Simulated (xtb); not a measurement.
**triplet C3H8GeO at GFN1-xTB**

Aim: a geometry optimisation of triplet C3H8GeO. 

The calculation is run with xtb 6.7.1 later snapshot.

## 1. The structure to begin with

C3H8GeO: 13 atoms, total charge 0, spin state triplet. SMILES of the parent species: `[GeH3][CH]1CCO1`. Geometry: a GFN2-xTB relaxation, a rough one for these elements and not checked as a minimum. That shape belongs to the parent species and isn't relaxed for this state. The run starts from this shape.

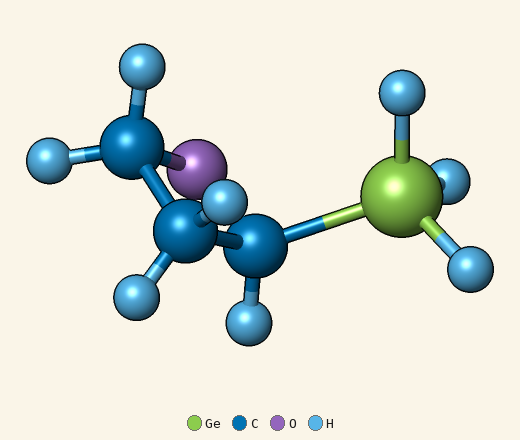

Viewed from a chosen angle; germanium green, carbon blue, oxygen purple, hydrogen blue.

## 2. A geometry optimisation at GFN1-xTB

File xtb.inp:

```
$chrg 0
$spin 2
$opt
   hlow=0.001
$end
```

File coord:

```
$coord
     -3.002170099670      1.454578889908     -1.438005991795  ge
     -0.884996538685     -0.481861264518      0.967974412817  c
      1.383903132847     -1.913045345004     -0.116180362142  c
      2.956646597328      0.119203923941      1.197859595878  c
      0.757156566354      1.276831250626      2.241649820815  o
     -4.501535498732      3.404284921730     -0.067803373352  h
     -1.306783409701      2.776121060643     -3.268092359928  h
     -4.775659170371     -0.189936372786     -2.917208013107  h
     -1.998120815134     -1.559099641861      2.338687257314  h
      1.521135044018     -1.933681154285     -2.169537871899  h
      1.643381427020     -3.816831031997      0.614746805602  h
      4.237389581032     -0.543182877262      2.680255254340  h
      3.969634286434      1.406617640865     -0.064326277282  h
$end
```

Command:

```console
xtb coord --cycles 100 -I xtb.inp --wbo --opt tight --gfn 1 -P 1 > coord.out 2> xtb.err
```

Log:

```text
* xtb version 6.7.1
[...]
          :  # basis functions                  42          :
[...]
          :  # electrons                        30          :
[...]
          :  Hamiltonian                  GFN1-xTB          :
[...]
          :  net charge                          0          :
          :  unpaired electrons                  2          :
[...]
   *** convergence criteria satisfied after 13 iterations ***
[...]
   *** GEOMETRY OPTIMIZATION CONVERGED AFTER 49 ITERATIONS ***
[...]
   *** convergence criteria satisfied after 3 iterations ***
[...]
         ::                     SUMMARY                     ::
         :::::::::::::::::::::::::::::::::::::::::::::::::::::
         :: total energy             -16.863676415023 Eh    ::
         :: gradient norm              0.000063526193 Eh/a0 ::
         :: HOMO-LUMO gap              3.524971611644 eV    ::
         ::.................................................::
         :: SCC energy               -17.005724283662 Eh    ::
         :: -> electrostatic           0.046721159829 Eh    ::
         :: repulsion energy           0.146328811916 Eh    ::
         :: dispersion energy         -0.004280943277 Eh    ::
         :: halogen bond corr.         0.000000000000 Eh    ::
         :: add. restraining           0.000000000000 Eh    ::
         :: total charge               0.000000000000 e     ::
         :::::::::::::::::::::::::::::::::::::::::::::::::::::
[...]
        16        1.0000           -0.3530499              -9.6070 (HOMO)
        17                         -0.2235096              -6.0820 (LUMO)
[...]
     #   Z sym  total        # sym  WBO       # sym  WBO       # sym  WBO
 ---------------------------------------------------------------------------
     1  32      3.044 --     7      0.945     6      0.944     8      0.944
     2   6      3.328 --     5      1.130     3      1.041     9      0.979
     3   6      3.994 --     2      1.041     4      1.005    10      0.964
                            11      0.961
     4   6      3.899 --     3      1.005    12      0.969    13      0.968
                             5      0.930
     5   8      2.218 --     2      1.130     4      0.930
     6   1      0.999 --     1      0.944
     7   1      0.997 --     1      0.945
     8   1      0.997 --     1      0.944
     9   1      1.014 --     2      0.979
    10   1      1.013 --     3      0.964
    11   1      1.003 --     3      0.961
[...]
          | TOTAL ENERGY              -16.863676415023 Eh   |
          | GRADIENT NORM               0.000063526193 Eh/α |
          | HOMO-LUMO GAP               3.524971611644 eV   |
           -------------------------------------------------
[...]
```

Standard error:

```text
normal termination of xtb
```

Run time: 0.69 s. Hardware: 1 thread of Arm Neoverse N1, shared host.

The path in brief:

```tsv
step	energy from the first frame kept (eV)
0	0.0000
2	-0.8831
4	-1.6666
6	-1.9393
8	-2.0254
10	-2.0686
12	-2.0826
14	-2.0879
16	-2.1088
18	-2.1944
20	-2.3349
22	-2.5396
24	-2.5721
26	-2.6025
28	-2.6252
30	-2.6363
32	-2.6387
34	-2.6424
36	-2.6437
38	-2.6438
40	-2.6441
42	-2.6442
44	-2.6443
46	-2.6443
48	-2.6444
```

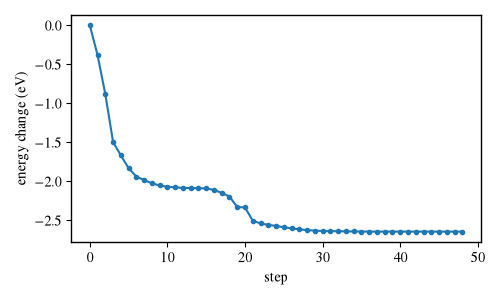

Energy along the run.

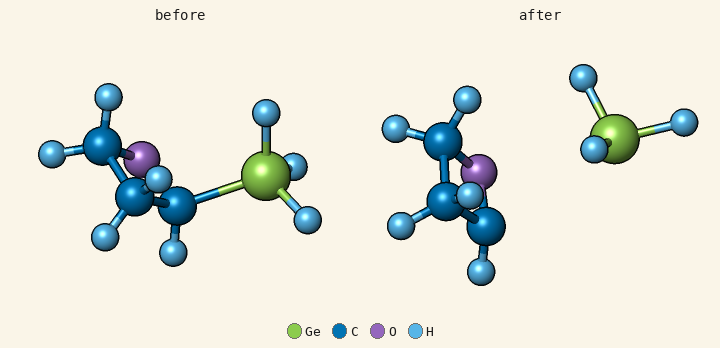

Before and after, at one scale.

After the run. Bond lengths: C2–C3 1.502 Å, C3–C4 1.532 Å, C2–O5 1.387 Å, C4–O5 1.432 Å, Ge1–H6 1.503 Å, Ge1–H7 1.511 Å, Ge1–H8 1.505 Å, C2–H9 1.087 Å, C3–H10 1.092 Å, C3–H11 1.094 Å, C4–H12 1.095 Å, C4–H13 1.097 Å. Some angles: C2–C3–C4 83.5°, C3–C2–O5 93.9°, C3–C4–O5 90.8°, C2–O5–C4 91.6°, C2–C3–H10 116.2°, C2–C3–H11 115.6°, C4–C3–H10 115.2°, C4–C3–H11 115.6°, C3–C2–H9 127.1°, O5–C2–H9 117.0°. A long bond or contact: Ge1–C2 3.285 Å.

## 3. Summary of results

Level: GFN1-xTB.

| quantity | value |
| --- | --- |
| total energy at the end | -16.86368 Eh |
| dipole moment | 3.71 D |
| HOMO energy (partly filled) | -9.61 eV |
| LUMO energy | -6.08 eV |
| dispersion energy | -11.24 kJ/mol |

At the final geometry: Bond lengths: C2–C3 1.502 Å, C3–C4 1.532 Å, C2–O5 1.387 Å, C4–O5 1.432 Å, Ge1–H6 1.503 Å, Ge1–H7 1.511 Å, Ge1–H8 1.505 Å, C2–H9 1.087 Å, C3–H10 1.092 Å, C3–H11 1.094 Å, C4–H12 1.095 Å, C4–H13 1.097 Å. Some angles: C2–C3–C4 83.5°, C3–C2–O5 93.9°, C3–C4–O5 90.8°, C2–O5–C4 91.6°, C2–C3–H10 116.2°, C2–C3–H11 115.6°, C4–C3–H10 115.2°, C4–C3–H11 115.6°, C3–C2–H9 127.1°, O5–C2–H9 117.0°. A long bond or contact: Ge1–C2 3.285 Å. The optimisation took 49 steps and changed the energy by -2.644 eV. Bonds broke or formed on the way. Mulliken charges run from -0.39 on O5 to +0.20 on C4.
